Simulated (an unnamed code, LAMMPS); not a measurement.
# A frame of Li+ BF4- in acetonitrile and trimethyl phosphate and ethylene carbonate on GaN(10-10) from 300 K (188 atoms): taking the cell apart, part 3 of 3

Aim: the interaction energy between the two parts of a frame of Li+ BF4- in acetonitrile and trimethyl phosphate and ethylene carbonate on GaN(10-10) from 300 K (188 atoms).

unnamed code; Kohn-Sham DFT, PBEsol, PAW (set soft_2), plane waves.

The cell: 50 N, 48 Ga, 22 C, 20 O, 2 P, 40 H, 1 B, 4 F and 1 Li. The network of contacts between molecules at the start is that of the classical potential that made the cell. Only the Γ point is sampled, in a cell whose shortest periodic width is 10 Å. The liquid is relaxed first.

So far. Step 3 (Relaxation): The relaxation converged after 29 steps, 12.8 eV below its start, with a largest force component of 0.11 eV/Å. Step 6 (The upper part alone): The whole (-220942.526 eV) less the lower (-197871.752 eV) and the upper part (-23067.166 eV) leaves -3.608 eV.

### 7. Whole cell, LDA

The three cells are solved again with another functional, at the same geometry, to see how much of the binding hangs on it.

This step: Kohn-Sham DFT, LDA, PAW (set soft_2), plane waves.

Input file input.yaml:

```yaml
crystal:
  lattice:
    - [9.567, 0.0, 0.0]
    - [0.0, 10.37, 0.0]
    - [0.0, 0.0, 22.8133]
  atoms:
    [... the 188 atom lines of step 4 ...]
kpoints:
  mp_grid: { grid: [1, 1, 1] }
hamiltonian:
  xc: lda
scf:
  occupations: { method: fermi_dirac, width: 0.05 }
output:
  forces: true
```

The run is started by

```console
$ dft run input.yaml --threads 4 --pin off --max-ram 8192MiB --backend cpu --events-out ev --progress --plain --runs-dir out
```

Numbers of over 12 decimals in the logs are rounded to 6 here.

The log of the run:

```text
[...]
Crystal: 188 atoms, lattice volume = 2263.303 Å³
Basis set: ecut = 420 eV, 44237 PW (Γ)
Bands: 771, of which v1, the nominal top of the filled ones, is band 583 counted from 1 (582 counted from 0)
Symmetry: 1 space group operations
[...]
k-points: 1
[...]
SCF iter   1: F=—  HF=-218718.914820 eV  |F-HF|=—  |Δ(HF+E_count)|=         —  Δρ=1.11e-2  dr2=2.50e0  ethr=1.77e-3  ⟨swp⟩=6.0  Hψ=3390  notcnv=0  defer=126
[...]
SCF iter  12: F=-218718.086498 eV  HF=-218718.086498 eV  |F-HF|=6.35e-8  |Δ(HF+E_count)|=   2.63e-7  Δρ=1.57e-6  dr2=7.46e-8  ethr=8.58e-12  ⟨swp⟩=4.0  Hψ=2392  notcnv=0
SCF 1 converged in 12 iterations: F = -218718.086498 eV  dr2 = 7.46e-8
[...]
SCF converged after 12 iterations
Free energy (F): -218718.086498 eV
[...]
Internal energy: -218718.086498 eV  (E = F + TS)
E sigma→0 (E₀):  -218718.086498 eV
Entropy (-TS):   -0.000000 eV (-0.000 meV/atom)
Fermi energy:    5.437932 eV
[...]
--- Forces (eV/Å), atoms counted from 1 ---
  atom   1  N      0.00426156    -0.00829290     0.00407070
  atom   2  Ga    -0.00033020    -0.00388774    -0.00146984
  atom   3  Ga    -0.00163774    -0.08085435     0.07796732
  atom   4  N      0.00340225     0.14391476     0.28222208
  atom   5  N      0.01494825    -0.05984877     0.04870350
  atom   6  Ga    -0.00778725    -0.01485557    -0.04726840
  atom   7  Ga    -0.00063771    -0.00412551     0.01625394
  atom   8  N      0.00091932     0.02391361     0.03067593
  atom   9  N      0.00245606     0.16398959    -0.31425184
  atom  10  Ga    -0.02066536    -0.04584136     0.00208797
  atom  11  Ga     0.00000370    -0.00243552     0.00109704
  atom  12  N      0.00369536    -0.00721725     0.00659780
  atom  13  N      0.00045676     0.02326468    -0.02981815
  atom  14  Ga     0.00174587    -0.00250708    -0.00868911
[...]
atom 187  F      0.02103136     0.38186288    -0.16798364
  atom 188  Li     0.02385528     0.00150202    -0.03743451
  max |Σ_I F_I| component: 2.20e-4 eV/Å
```

Elapsed: 70 s, on 4 threads of Arm Neoverse V1, shared host; peak memory 4.1 GiB; 4.6 min of CPU time.

### 8. Lower part, LDA

A part alone at that level.

input.yaml: that of step 7 with these lines changed.

```diff
@@ -6,3 +6,3 @@
   atoms:
-    [... the 188 atom lines of step 4 ...]
+    [... the 96 atom lines of step 5 ...]
 kpoints:
```

The log of the run:

```text
[...]
Crystal: 96 atoms, lattice volume = 2263.303 Å³
Basis set: ecut = 420 eV, 44237 PW (Γ)
Bands: 528, of which v1, the nominal top of the filled ones, is band 432 counted from 1 (431 counted from 0)
Symmetry: 1 space group operations
[...]
k-points: 1
[...]
SCF iter   1: F=—  HF=-195913.924430 eV  |F-HF|=—  |Δ(HF+E_count)|=         —  Δρ=8.76e-3  dr2=1.79e0  ethr=1.77e-3  ⟨swp⟩=6.0  Hψ=2085  notcnv=0  defer=76
[...]
SCF iter   5: F=—  HF=-195913.465380 eV  |F-HF|=—  |Δ(HF+E_count)|=   1.59e-3  Δρ=9.29e-5  dr2=1.86e-4  ethr=4.43e-7  ⟨swp⟩=3.0  Hψ=907  notcnv=0  defer=61
[...]
SCF iter   9: F=—  HF=-195913.466579 eV  |F-HF|=—  |Δ(HF+E_count)|=   2.03e-7  Δρ=3.03e-6  dr2=2.31e-7  ethr=1.54e-10  ⟨swp⟩=2.0  Hψ=870  notcnv=0  defer=61
SCF iter  10: F=-195913.466579 eV  HF=-195913.466579 eV  |F-HF|=6.40e-10  |Δ(HF+E_count)|=   3.19e-8  Δρ=9.02e-7  dr2=1.61e-8  ethr=1.16e-11  ⟨swp⟩=4.0  Hψ=1773  notcnv=0
SCF 1 converged in 10 iterations: F = -195913.466579 eV  dr2 = 1.61e-8
[...]
SCF converged after 10 iterations
Free energy (F): -195913.466579 eV
[...]
Internal energy: -195913.466577 eV  (E = F + TS)
E sigma→0 (E₀):  -195913.466578 eV
Entropy (-TS):   -0.000002 eV (-0.000 meV/atom)
Fermi energy:    2.254107 eV
[...]
Σ components = -195913.466579   (vs F -195913.466579, Δ=0.00e0)
--- Forces (eV/Å), atoms counted from 1 ---
  atom   1  N      0.00544545     0.00227100     0.08437153
  atom   2  Ga    -0.06849478    -0.03441242    -0.10495293
  atom   3  Ga    -0.01366512    -0.14356722    -0.09156167
  atom   4  N      0.08734644     0.25442255     0.55719220
[...]
atom  96  N     -0.03461969     0.02233389    -0.02740225
  max |Σ_I F_I| component: 2.31e-3 eV/Å
```

Elapsed: 33 s, on 4 threads; peak memory 2.9 GiB.

### 9. Upper part, LDA

A part alone at that level.

input.yaml: that of step 8 with these lines changed.

```diff
@@ -6,3 +6,3 @@
   atoms:
-    [... the 96 atom lines of step 5 ...]
+    [... the 92 atom lines of step 6 ...]
 kpoints:
```

The log of the run:

```text
[...]
Crystal: 92 atoms, lattice volume = 2263.303 Å³
Basis set: ecut = 420 eV, 44237 PW (Γ)
Bands: 243, of which v1, the nominal top of the filled ones, is band 151 counted from 1 (150 counted from 0)
Symmetry: 1 space group operations
[...]
k-points: 1
[...]
SCF iter   1: F=—  HF=-22799.481922 eV  |F-HF|=—  |Δ(HF+E_count)|=         —  Δρ=6.87e-3  dr2=8.67e-1  ethr=1.77e-3  ⟨swp⟩=8.0  Hψ=1301  notcnv=0  defer=52
[...]
SCF iter  10: F=-22799.204098 eV  HF=-22799.204098 eV  |F-HF|=1.07e-8  |Δ(HF+E_count)|=   2.70e-8  Δρ=1.55e-6  dr2=5.01e-8  ethr=3.31e-11  ⟨swp⟩=5.0  Hψ=636  notcnv=0
SCF 1 converged in 10 iterations: F = -22799.204098 eV  dr2 = 5.01e-8
[...]
SCF converged after 10 iterations
Free energy (F): -22799.204098 eV
[...]
Internal energy: -22799.204098 eV  (E = F + TS)
E sigma→0 (E₀):  -22799.204098 eV
Fermi energy:    -2.020172 eV
[...]
--- Forces (eV/Å), atoms counted from 1 ---
  atom   1  C     -0.05797552     0.23645085     0.24561816
  atom   2  O     -0.32778490     0.06327196    -0.30024886
  atom   3  P      0.10408569    -0.05249226     0.10579677
  atom   4  O     -0.08233214    -0.12680161    -0.43126392
  atom   5  O      0.21339918     0.06343125     0.32247409
  atom   6  C     -0.25517232    -0.28094501     0.02147811
  atom   7  O      0.07093225     0.40870542    -0.00190251
  atom   8  C      0.32753267    -0.19518166     0.02155692
  atom   9  H      0.02478357    -0.00417263     0.02389373
  atom  10  H     -0.03171407    -0.00454625     0.02437354
  atom  11  H     -0.01778768     0.04047687    -0.05243881
  atom  12  H      0.07898130    -0.03864118     0.03191237
  atom  13  H     -0.00680318     0.00229967    -0.08597460
  atom  14  H     -0.03654522     0.07325530     0.04093825
[...]
atom  91  F      0.03650282    -0.24576435     0.38786302
  atom  92  Li     0.05713854    -0.10241708    -0.13129423
  max |Σ_I F_I| component: 5.44e-4 eV/Å
```

Wall time 11 s (4 threads); peak memory 1.9 GiB.

At this level the whole less its parts is -5.416 eV.

### 10. Whole cell, r2SCAN+rVV10

The three cells are solved again with another functional, at the same geometry, to see how much of the binding hangs on it.

This step: Kohn-Sham DFT, r2SCAN+rVV10, PAW (set soft_2), plane waves.

input.yaml, the sections that differ from step 9:

```yaml
crystal:
  lattice:
    - [9.567, 0.0, 0.0]
    - [0.0, 10.37, 0.0]
    - [0.0, 0.0, 22.8133]
  atoms:
    [... the 188 atom lines of step 4 ...]
hamiltonian:
  xc: r2scan
  dispersion: rvv10
# kpoints, scf, output: as in step 9
```

The log of the run:

```text
[...]
Pseudopotentials: kind: paw
Pseudopotential: N, paw, valence charge 5, recommended cutoff 500 eV (meta_gga), N.paw
Pseudopotential: Ga, paw, valence charge 13, recommended cutoff 500 eV (meta_gga), Ga.paw
Pseudopotential: C, paw, valence charge 4, recommended cutoff 500 eV (meta_gga), C.paw
Pseudopotential: O, paw, valence charge 6, recommended cutoff 500 eV (meta_gga), O.paw
Pseudopotential: P, paw, valence charge 5, recommended cutoff 500 eV (meta_gga), P.paw
Pseudopotential: H, paw, valence charge 1, recommended cutoff 500 eV (meta_gga), H.paw
Pseudopotential: B, paw, valence charge 3, recommended cutoff 500 eV (meta_gga), B.paw
Pseudopotential: F, paw, valence charge 7, recommended cutoff 500 eV (meta_gga), F.paw
Pseudopotential: Li, paw, valence charge 3, recommended cutoff 500 eV (meta_gga), Li.paw
[... 6 lines on functional and potentials left out ...]
Crystal: 188 atoms, lattice volume = 2263.303 Å³
Basis set: ecut = 500 eV, 57505 PW (Γ), exchange–correlation on 320×360×768 points (64 copies of the dense FFT grid, shifted against one another)
Bands: 771, of which v1, the nominal top of the filled ones, is band 583 counted from 1 (582 counted from 0)
Symmetry: 1 space group operations
Space group: P1 (ITA 1), of the structure as read, at distance tolerance 1.3e-4 Å
k-points: 1
[... 10 lines on functional and potentials left out ...]
rVV10 density: all electrons in the spheres
[... 16 lines on functional and potentials left out ...]
Initial density: superposition of atomic densities (neutral atoms: chi_scale 0, normalization atom), corrected by the library's trained network
Initial wavefunctions: pseudopotential atomic-orbital guess
[...]
SCF iter   1: F=—  HF=-223799.744380 eV  |F-HF|=—  |Δ(HF+E_count)|=         —  Δρ=1.09e-2  dr2=1.82e0  dr2_τ=1.19e1  ethr=1.77e-3  ⟨swp⟩=6.0  Hψ=3214  notcnv=0  defer=165
preconditioner: auto → Resta (q_TF=auto, 2.443 Å⁻¹)  ε∞=3.3  [insulator: Δε(μ)=2.128 eV  Ē_g=17.573 eV  σ=0.050 eV  W_gap=1.00  n_scr=562 (ndim 8)  ℏωp=26.6 eV  f_vac=0.218  D(μ)=0.00/eV (n_scr^D=0)  ε∞_Penn≈3.3]
SCF iter   2: F=—  HF=-223800.663957 eV  |F-HF|=—  |Δ(HF+E_count)|=   9.20e-1  Δρ=5.19e-3  dr2=4.71e-1  dr2_τ=2.42e-2  ethr=1.56e-4  ⟨swp⟩=3.0  Hψ=1479  notcnv=0  defer=179
SCF iter   3: F=—  HF=-223800.604840 eV  |F-HF|=—  |Δ(HF+E_count)|=   5.91e-2  Δρ=2.74e-3  dr2=1.05e-1  dr2_τ=7.09e-3  ethr=4.04e-5  ⟨swp⟩=5.0  Hψ=1448  notcnv=0  defer=84
automatic band count: iteration 3 solves 676 bands in place of 771: the levels show a gap, and the empty bands left out lie too high to hold charge; the band table lists the bands solved (type scf.n_extra_bands for more)
SCF iter   4: F=—  HF=-223800.588646 eV  |F-HF|=—  |Δ(HF+E_count)|=   1.62e-2  Δρ=5.05e-4  dr2=1.14e-2  dr2_τ=1.06e-3  ethr=9.01e-6  ⟨swp⟩=2.0  Hψ=1284  notcnv=0  defer=87
SCF iter   5: F=—  HF=-223800.589438 eV  |F-HF|=—  |Δ(HF+E_count)|=   7.91e-4  Δρ=2.40e-4  dr2=2.44e-3  dr2_τ=1.36e-4  ethr=9.76e-7  ⟨swp⟩=2.0  Hψ=1169  notcnv=0  defer=87
[...]
SCF iter  10: F=—  HF=-223800.590654 eV  |F-HF|=—  |Δ(HF+E_count)|=   7.89e-6  Δρ=5.73e-6  dr2=9.01e-7  dr2_τ=9.48e-8  ethr=3.31e-10  ⟨swp⟩=3.0  Hψ=1260  notcnv=0  defer=88
SCF iter  11: F=—  HF=-223800.590656 eV  |F-HF|=—  |Δ(HF+E_count)|=   1.66e-6  Δρ=1.82e-6  dr2=1.20e-7  dr2_τ=5.25e-9  ethr=7.73e-11  ⟨swp⟩=3.0  Hψ=1155  notcnv=0  defer=88
```

Run time: 7.6 min. Hardware: 4 threads; peak memory 7.5 GiB.

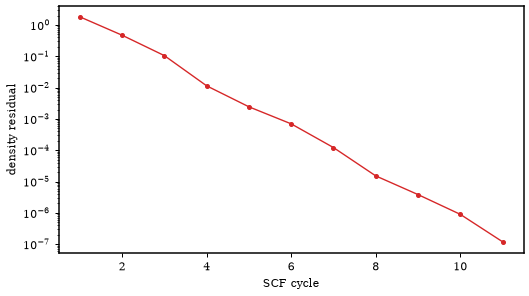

Residual by cycle in this run.

The run was cut off at its time limit.

After 11 cycles the residual stands at 1.2e-7.

### 11. Lower part, r2SCAN+rVV10

A part alone at that level.

Input and log are left out; they have the form of those shown for this kind of step.

Wall time 5.3 min (4 threads of Arm Neoverse V1, shared host); peak memory 6.4 GiB; 21 min of CPU time.

### 12. Upper part, r2SCAN+rVV10

A part alone at that level.

Input and log are left out; they have the form of those shown for this kind of step.

Run time: 3.2 min. Hardware: 4 threads of Arm Neoverse V1, shared host; peak memory 7.5 GiB.

### 13. Interaction energy

Whole cell less its two parts, each frozen at the geometry of the whole and solved in the same cell with the same functional, so that energy zeros cancel. The upper part is 'liquid' and the lower part 'solid'. The nearest atoms of the two parts stand 2.04 Å apart. The face is 99.21 Å², and the periodic stack holds two interfaces.

| functional | interaction energy (eV) | of it, the added dispersion term (eV) | per area (meV/Å²) | per area (J/m²) | per atom of the upper part (meV) |
| --- | --- | --- | --- | --- | --- |
| PBEsol | -3.608 | - | -18.2 | -0.29 | -39.2 |
| LDA | -5.416 | - | -27.3 | -0.44 | -58.9 |

### 14. Levels of whole and parts

| cell | gap (eV) | vacuum level at the upper face, over the highest filled level, or over E_F where no gap is given (eV) | moment (μB) |
| --- | --- | --- | --- |
| whole | 1.72 | - | no spin |
| lower part | 1.45 | 5.61 | no spin |
| upper part | 5.59 | - | no spin |

A dash marks a cell without a clear gap, or without a flat potential in the vacuum.

### 15. What came out

The parts bind with 18.2 meV/Å² (3.61 eV for the cell) at the level PBEsol. At this one geometry the functionals range from -27.3 (LDA) to -18.2 meV/Å² (PBEsol). On the run's k-points the gap of the whole, 1.72 eV, lies 0.26 eV over the smaller of the parts'.

Caveats: The functionals run at their own default cutoffs. The parts are frozen, so the energy of their deformation isn't counted. The reference functional has no dispersion term, which matters for the binding between molecules or layers.

The DFT runs together took 52 min of wall time.

[Logs are printed without paths, hosts, clocks, repeated set-up lines and the standing remarks that a program may print on its own settings, such as how far it seeks lower states.]

[Hosts, paths, dates, database ids (printed as entryN), source tags and the programs' standing remarks are cut or masked in the printed files.]
